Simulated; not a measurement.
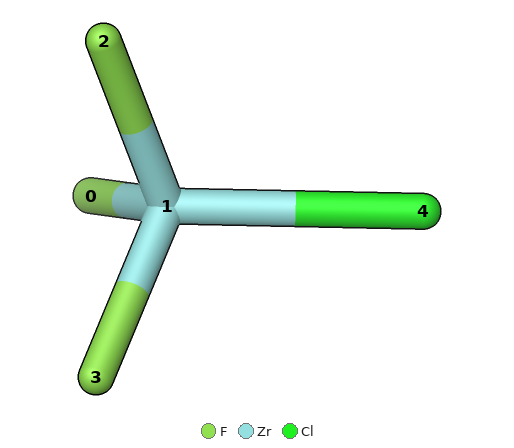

The picture shows the input geometry. Atoms are numbered from 0, in the order of the input.

The calculation was set up as follows.

```yaml
crystal:
  periodic: [false, false, false]
  atoms:
    - {symbol: F, position_ang: [-0.671490, -0.512736, 1.712657]}
    - {symbol: Zr, position_ang: [0.016171, -0.095468, 0.005400]}
    - {symbol: F, position_ang: [1.826042, -0.624279, -0.074943]}
    - {symbol: F, position_ang: [-0.960867, -1.045196, -1.300420]}
    - {symbol: Cl, position_ang: [-0.159856, 2.204081, -0.384094]}
basis:
  gaussian: {orbitals: def2-SVP}
hamiltonian: {xc: {name: BLYP}}
md: {timestep: 1 fs, n_steps: 50, ensemble: nvt_langevin, temperature: 500, initial_velocities: maxwell_boltzmann, friction: 0.01, seed: 985}
```

Command:

```sh
dft run in.yaml --threads 4 --pin off --events-out ev --progress --plain --max-ram 10444MiB
```

Result (its end):

```
mean field -21951.07693064 eV, -806.6871982266 hartree, gradient 2.1e-5 eV, S^2 0.000000; 1 other end points of the search recorded, 0 dependent functions left out
the calculation of the forces begins
reference -21951.07731481 eV, -806.6872123448 hartree; 28, 28 occupied and 63, 63 virtual orbitals, 917 factors
md step    50: t =    50.00 fs  T =   434.2 K  F+E_penalty+E_count = -21951.07693064 eV  E_kin = 0.280609 eV  (28 SCF iters)
Total energy: -21951.07731481 eV, -806.6872123448 hartree
Atom 0 at    -0.355915    -0.146673     1.831608 Å, force    -0.565157    -0.411068     1.167352 eV/Å
Atom 1 at     0.121216    -0.116267     0.029830 Å, force    -0.408404     1.690410    -0.908665 eV/Å
Atom 2 at     1.845287    -0.920588     0.093006 Å, force     0.467786    -0.110652    -0.302404 eV/Å
Atom 3 at    -1.117626    -0.823908    -1.247194 Å, force     0.006524    -0.424678     0.085191 eV/Å
Atom 4 at    -0.278566     2.272507    -0.311158 Å, force     0.499250    -0.744012    -0.041474 eV/Å
Dipole moment:     0.114455    -0.248210    -0.060843 e Å
```

The calculation finished and met its thresholds.

The calculation behind this (5 atoms in its input) took 40 s on 4 threads of Arm Neoverse V2. The host was shared with other jobs. The program was a development build.
